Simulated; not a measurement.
# The potential across two layers of 1T-MnI₂

Two layers of 1T-MnI₂ between vacuum on both sides (PBE-D3(BJ), 18 × 18 k-points in the plane). The curve is the electrostatic potential energy of an electron, averaged over planes parallel to the surface; zero is the valence edge.

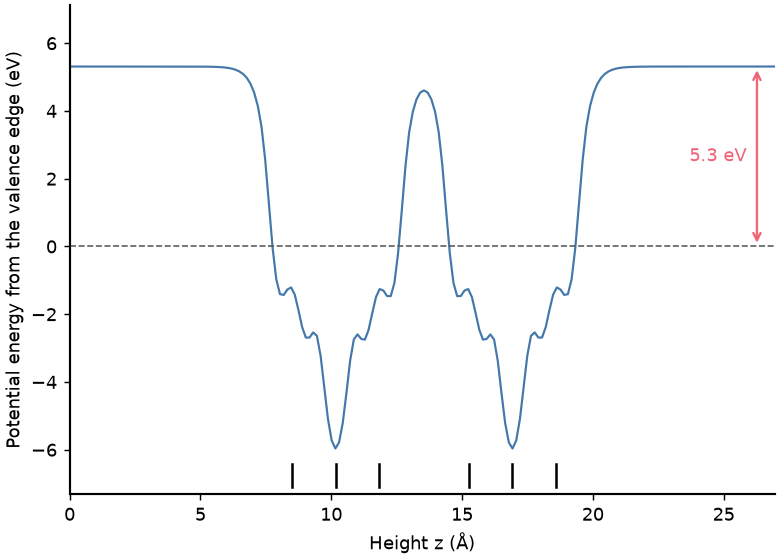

Away from the layers the potential is flat, and its height above the valence edge is the ionisation energy: 5.3 eV on both faces. The ticks at the foot mark the six atomic layers, 10.1 Å from the first to the last. Near the atoms the curve depends on how their cores are smoothed; only its flat parts count here. PBE puts the valence edge too high as a rule, so measured ionisation energies tend to be larger. Whether such a sheet can be made isn't tested here.

Unless a measurement is named, the values are calculated.

Measured cost: 2.7 min on 4 threads of Arm Neoverse N1, shared host (SCF and DOS, PBE-D3(BJ), spin-polarised, MnI2, 6 atoms, k-mesh 18×18×1, cutoff 420 eV).
